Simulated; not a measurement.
## Energy and gradient calculation, with input and output: C$_{3}$H$_{3}$F$_{3}$

- system: C$_{3}$H$_{3}$F$_{3}$
- method: BCCD(T)/SBKJC-VDZ, RHF, core potentials SBKJC-VDZ

The atoms were displaced at random from an optimised geometry. Figures and captions count atoms from 1; the log counts them from 0 in places.

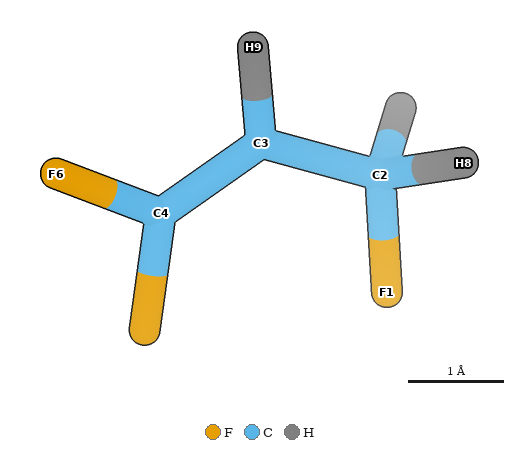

Fig. 1: The structure (stick view, seen at a tilt; atoms are numbered from 1 in the order of the input). Bond lengths as drawn: C–C 1.29 to 1.46 Å, C–F 1.29 to 1.36 Å and C–H 1.08 to 1.13 Å.

## Key numbers

```tsv
quantity	value
outcome	converged
total energy	−90.148956 hartree
SCF energy	−89.600140 hartree
MP2 energy	−90.103242 hartree
correlation energy	−0.548816 hartree
(T) correction	−0.016467 hartree
basis functions	54
largest force	5.807 eV/Å
T1 diagnostic	0.011
SCF solution under orbital rotations	stable
hardware	1 thread of Arm Neoverse V1, 24 GiB of memory available, shared host
wall time	15 s
peak memory	0.26 GiB
```

Settings noted for this run: partner set to rattled (from base). The input asks for low accuracy.

## The input
```yaml
crystal:
  periodic: [false, false, false]
  atoms:
    - symbol: F
      position_ang: [-1.060892, -1.225572, -0.959159]
    - symbol: C
      position_ang: [-0.826152, -0.751019, 0.288796]
    - symbol: C
      position_ang: [0.171159, 0.313596, 0.412833]
    - symbol: C
      position_ang: [0.870646, 0.829484, -0.546813]
    - symbol: F
      position_ang: [0.780332, 0.642964, -1.817153]
    - symbol: F
      position_ang: [1.773108, 1.785312, -0.321066]
    - symbol: H
      position_ang: [-0.531580, -1.653152, 0.880030]
    - symbol: H
      position_ang: [-1.802302, -0.429868, 0.750065]
    - symbol: H
      position_ang: [0.415332, 0.636242, 1.411591]
basis:
  gaussian: {orbitals: SBKJC-VDZ.json}
magnetization: {spin_polarized: false, initial_magnetization: 0}
correlation: {method: bccd_t, frozen_orbitals: {C: 0, F: 0, H: 0}, diis_vectors: 1}
accuracy: low
scf: {lower_state_search: off}
output: {forces: true}
```

Command:
```bash
dft run run.yaml --threads 1 --pin off --max-ram 2610MiB --events-out events.jsonl --progress --plain --runs-dir runs
```

## The program's output
```
Functional definition: HF
  name "HF"
  exchange = exact_x
  correlation = 0
these checks for a lower state are left out or cut short: starts, cluster_reference, orbital_swaps, neighbouring_geometries, increment
646 factors; integrals over basis functions are off by at most 5.2e-4 eV
mean field evaluation 1: about -2434.3275 eV, gradient 3.3e1 eV
mean field evaluation 2: about -2434.9982 eV, gradient 3.3e1 eV
mean field evaluation 4: about -2438.0944 eV, gradient 2.7e0 eV
mean field evaluation 8: about -2438.1435 eV, gradient 3.5e-1 eV
mean field -2438.14401075 eV, -89.6001397618 hartree, gradient 3.6e-6 eV, S^2 0.000000; 0 other end points of the search recorded, 0 dependent functions left out
reference -2438.14401075 eV, -89.6001397618 hartree; 18, 18 occupied and 36, 36 virtual orbitals, 646 factors
second order -13.69011173 eV of doubles, -0.00000000 eV of singles
cycle   1  -13.89375075 eV  change   -2.0e-1 eV  update   1.1e-1
cycle   2  -14.33756142 eV  change   -4.4e-1 eV  update   3.9e-2
cycle   3  -14.39787322 eV  change   -6.0e-2 eV  update   1.8e-2
cycle   4  -14.46730457 eV  change   -6.9e-2 eV  update   8.1e-3
cycle   5  -14.47398403 eV  change   -6.7e-3 eV  update   3.9e-3
cycle   6  -14.48240763 eV  change   -8.4e-3 eV  update   1.8e-3
cycle   7  -14.48297701 eV  change   -5.7e-4 eV  update   9.0e-4
cycle   8  -14.48526549 eV  change   -2.3e-3 eV  update   4.7e-4
cycle   9  -14.48537985 eV  change   -1.1e-4 eV  update   2.2e-4
cycle  10  -14.48581738 eV  change   -4.4e-4 eV  update   1.1e-4
cycle  11  -14.48580984 eV  change    7.5e-6 eV  update   5.2e-5
cycle  12  -14.48592044 eV  change   -1.1e-4 eV  update   2.9e-5
cycle  13  -14.48592352 eV  change   -3.1e-6 eV  update   1.4e-5
cycle  14  -14.48595330 eV  change   -3.0e-5 eV  update   7.3e-6
perturbative correction -0.44809226 eV, -0.0164670868 hartree
the calculation of the forces begins
mean field evaluation 16: about -2437.3290 eV, gradient 1.9e0 eV
Total energy: -2453.07805631 eV, -90.1489558135 hartree
Atom 0 at    -1.060892    -1.225572    -0.959159 Å, force    -0.696284    -1.019446    -4.216198 eV/Å
Atom 1 at    -0.826152    -0.751019     0.288796 Å, force    -1.763677    -1.199688     4.488815 eV/Å
Atom 2 at     0.171159     0.313596     0.412833 Å, force    -1.450916    -1.230403     3.605849 eV/Å
Atom 3 at     0.870646     0.829484    -0.546813 Å, force     1.276759     1.413619     0.155226 eV/Å
Atom 4 at     0.780332     0.642964    -1.817153 Å, force    -0.554668    -1.202591    -5.653667 eV/Å
Atom 5 at     1.773108     1.785312    -0.321066 Å, force     2.731189     2.726232     0.855867 eV/Å
Atom 6 at    -0.531580    -1.653152     0.880030 Å, force     0.261824     0.146991     0.228231 eV/Å
Atom 7 at    -1.802302    -0.429868     0.750065 Å, force     0.144483     0.100486    -0.306507 eV/Å
Atom 8 at     0.415332     0.636242     1.411591 Å, force     0.051291     0.264799     0.842385 eV/Å
Dipole moment:    -0.163501    -0.084350     0.666093 e Å
Checks for a lower state left out: starts, cluster_reference, orbital_swaps, neighbouring_geometries, increment
```
